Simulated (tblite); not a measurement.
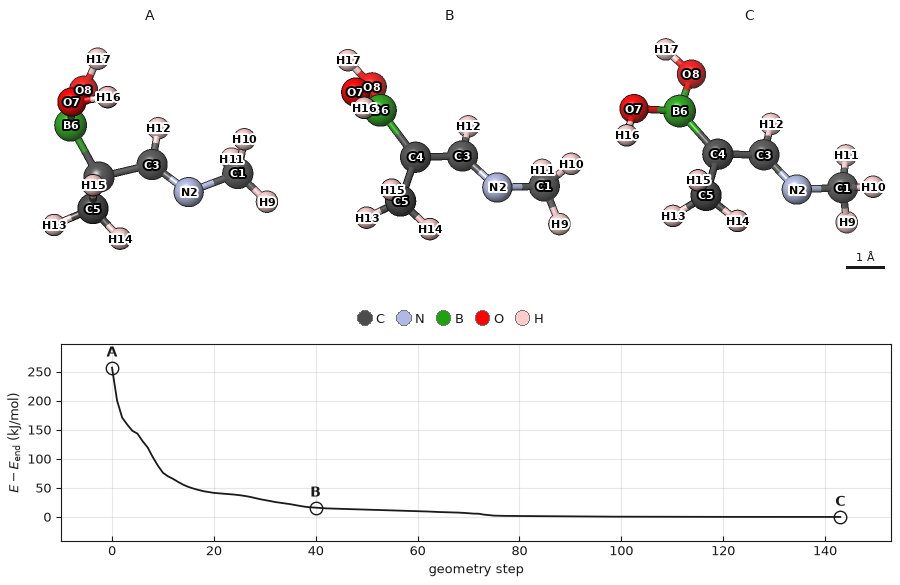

Frames of a relaxation of C₄H₉BNO₂ (multiplicity 2), marked on the history of the run. The picture is a ball-and-stick view, seen at a tilt.

These are results of GFN2-xTB geometry optimisation, gas phase in tblite, not measurements. 

### What happens along the run?

The atom that moves furthest after the best rigid fit is H16 (2.40 Å). By element the largest moves are H 2.40 Å, O 1.18 Å, C 0.93 Å, B 0.47 Å, N 0.25 Å. Some distances before and after: B6–O8 1.488 → 1.355 Å, C3–C4 1.500 → 1.400 Å, B6–O7 1.462 → 1.368 Å, N2–C3 1.246 → 1.294 Å. Among the angles between lasting bonds that change: C3–C4–B6 105.8° → 120.4°, N2–C1–H11 103.9° → 114.0°, H9–C1–H10 115.7° → 106.8°. Among other motions, groups turn about C1–N2 by about 50°. The energy falls by 256.9 kJ/mol in 143 geometry steps. From step 0 to 40: H17 moves most (1.35 Å), energy −240.9 kJ/mol. From step 40 to 143: H16 moves most (1.37 Å), energy −16.0 kJ/mol.

```json
{"step": "0", "E − E(0), kJ/mol": "0.00"}
{"step": "1", "E − E(0), kJ/mol": "-56.92"}
{"step": "2", "E − E(0), kJ/mol": "-86.11"}
{"step": "3", "E − E(0), kJ/mol": "-98.04"}
{"step": "4", "E − E(0), kJ/mol": "-108.70"}
{"step": "5", "E − E(0), kJ/mol": "-113.56"}
{"step": "6", "E − E(0), kJ/mol": "-126.40"}
{"step": "7", "E − E(0), kJ/mol": "-137.29"}
{"step": "8", "E − E(0), kJ/mol": "-153.81"}
{"step": "9", "E − E(0), kJ/mol": "-168.46"}
{"step": "10", "E − E(0), kJ/mol": "-180.80"}
{"step": "17", "E − E(0), kJ/mol": "-210.46"}
{"step": "24", "E − E(0), kJ/mol": "-218.38"}
{"step": "31", "E − E(0), kJ/mol": "-229.35"}
{"step": "38", "E − E(0), kJ/mol": "-239.42"}
{"step": "45", "E − E(0), kJ/mol": "-242.94"}
{"step": "52", "E − E(0), kJ/mol": "-244.66"}
{"step": "59", "E − E(0), kJ/mol": "-246.55"}
{"step": "66", "E − E(0), kJ/mol": "-248.78"}
{"step": "73", "E − E(0), kJ/mol": "-252.83"}
{"step": "80", "E − E(0), kJ/mol": "-255.26"}
{"step": "87", "E − E(0), kJ/mol": "-255.87"}
{"step": "94", "E − E(0), kJ/mol": "-256.21"}
{"step": "101", "E − E(0), kJ/mol": "-256.46"}
{"step": "108", "E − E(0), kJ/mol": "-256.56"}
{"step": "115", "E − E(0), kJ/mol": "-256.67"}
{"step": "122", "E − E(0), kJ/mol": "-256.76"}
{"step": "129", "E − E(0), kJ/mol": "-256.79"}
{"step": "136", "E − E(0), kJ/mol": "-256.82"}
{"step": "143", "E − E(0), kJ/mol": "-256.85"}
```

The GFN2-xTB geometry optimisation behind this (17 atoms in its input) needed 0.71 s of wall time on one thread of Arm Neoverse V2, with a peak memory of 0.18 GiB. The host was shared with other jobs, which can slow a run.
